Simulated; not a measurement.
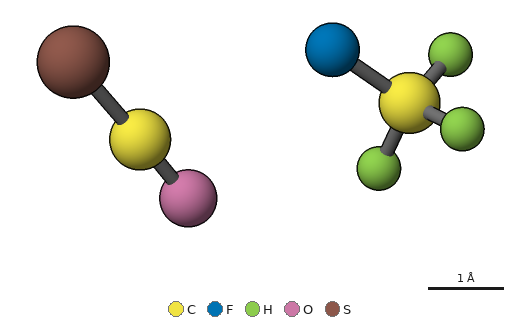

C₂H₃FOS, before the relaxation. A ball-and-stick model, seen at a tilt.

Method: RKS PBE0-D4/def2-TZVP.

Input
```yaml
crystal:
  periodic: [false, false, false]
  atoms:
    - {symbol: C, position_ang: [-0.086822, 0.030557, -1.413690]}
    - {symbol: F, position_ang: [-0.324519, 0.934689, -0.395002]}
    - {symbol: H, position_ang: [0.703138, 0.422368, -2.091402]}
    - {symbol: H, position_ang: [-1.017512, -0.132726, -2.000212]}
    - {symbol: H, position_ang: [0.248250, -0.937254, -0.983637]}
    - {symbol: O, position_ang: [0.468443, -1.158526, 1.583682]}
    - {symbol: C, position_ang: [0.188643, -0.206834, 2.212473]}
    - {symbol: S, position_ang: [-0.179620, 1.047626, 3.087688]}
basis:
  gaussian: {orbitals: def2-TZVP}
hamiltonian: {xc: pbe0, dispersion: d4}
relax: {f_tol: 0.005, max_steps: 200}
```

Launched with:
```bash
dft run in.yaml --threads 4 --pin off --events-out ev --progress --plain --max-ram 9574MiB
```

### Where does the relaxation end?

The energy falls by 1.42 kcal/mol in 5 geometry steps. The largest force component goes from 1.8 to 0.0029 eV/Å. O6 moves most after the best rigid fit: 0.10 Å. Largest moves by element: O 0.10 Å, C 0.10 Å, F 0.08 Å, S 0.08 Å, H 0.05 Å. Near-neighbour distances that change, for instance: O6–C7 1.174 → 1.153 Å, C1–H3 1.112 → 1.092 Å, C7–S8 1.573 → 1.556 Å.

Final geometry:

```xyz
8

C    -0.0887    0.0264   -1.4772
F    -0.3304    0.9386   -0.4711
H     0.6896    0.4215   -2.1334
H    -1.0100   -0.1287   -2.0427
H     0.2395   -0.9136   -1.0299
O     0.4707   -1.1528    1.6865
C     0.1971   -0.2201    2.3072
S    -0.1679    1.0286    3.1605
```

The end point in the same view:

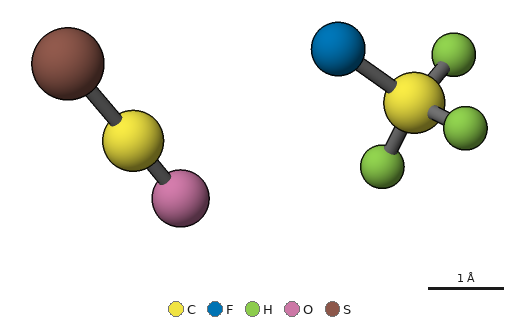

Limits of the set-up: the start holds two separate molecules, 2.6 Å apart at their closest, whose relative position is a soft coordinate.

Run time: the PBE0-D4/def2-TZVP relaxation behind this (8 atoms in its input) took 13 s (wall time) on 4 threads of Arm Neoverse V2. The host was shared with other jobs. The program was a development build.
